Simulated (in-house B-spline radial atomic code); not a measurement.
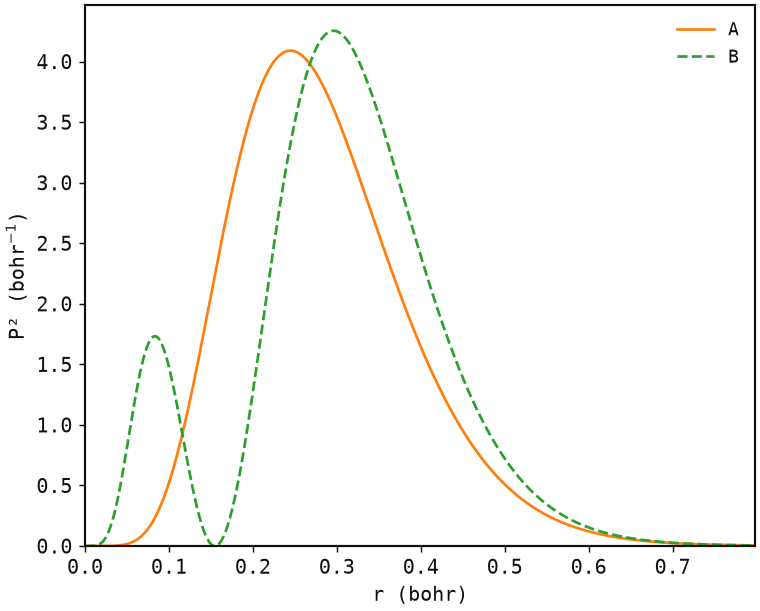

The americium ion Am⁴⁷⁺; electrons: [Kr] 4d10 4f2 (high spin). Theory: scalar-relativistic (spin-free one-electron X2C) wB97X, spin-polarised, spherical density, exact exchange averaged over the configuration, Fermi nucleus, basis-set limit (computed with an in-house B-spline radial code). Radial functions and radii carry no picture-change correction.

```
Z = 95
electrons = 48.0
configuration = [Kr] 4d10 4f2
hamiltonian = x2c
method = wb97x
spin_polarised = True
nucleus = fermi
rms_radius = 5.9048
mass_number = 243
atomic_mass = 243.061379889
speed_of_light = 137.035999084
exact_exchange = averaged over the configuration
```

Launched within a batch that task.json describes:
```bash
python run_scf.py task.json out
```

The plot shows the radial probability densities P² of 4d up and 4f up.

### Which curve belongs to which orbital?

A is 4f up; B is 4d up. 4f up: outer maximum at 0.245 bohr, ⟨r⟩ = 0.285 bohr, 0 nodes, eigenvalue −2377 eV; 4d up: outer maximum at 0.296 bohr, ⟨r⟩ = 0.307 bohr, 1 node, eigenvalue −2725 eV.

Run time: the calculation behind this took 1.8 s of wall time on one thread (processor not recorded).
